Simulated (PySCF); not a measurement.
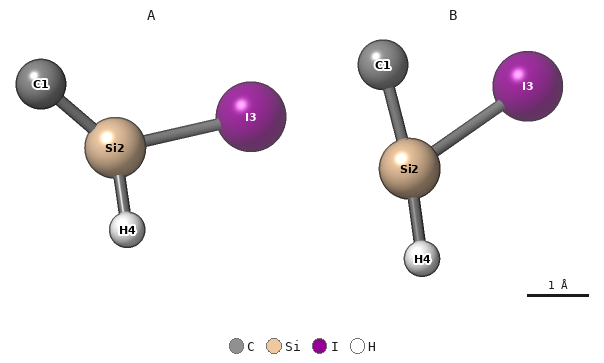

Two geometries of CHISi, drawn at one scale. One is the start of a relaxation, the other its converged end. A ball-and-stick model, seen at a tilt.

All numbers below come from PySCF 2.14.0, RKS PBE-D4/def2-SVP, density fitting. 

Question: Which of the two is the end point?

Answer: Structure B is the relaxed one. It is one of the separated reactants of a reaction. The atom that moves furthest after the best rigid fit is C1 (0.80 Å). Largest moves by element: C 0.80 Å, I 0.65 Å, H 0.49 Å, Si 0.43 Å. Near-neighbour distances that change, for instance: C1–I3 3.663 → 2.514 Å, Si2–I3 2.404 → 2.540 Å, C1–Si2 1.648 → 1.770 Å, Si2–H4 1.420 → 1.513 Å. Among the angles between lasting bonds that change: C1–Si2–I3 128.4° → 68.7°, C1–Si2–H4 129.5° → 172.1°, I3–Si2–H4 99.4° → 118.9°. Over 27 geometry steps the energy falls by 21.1 kcal/mol. The run took 54 s on 2 threads of AMD EPYC 9B45 (shared host).
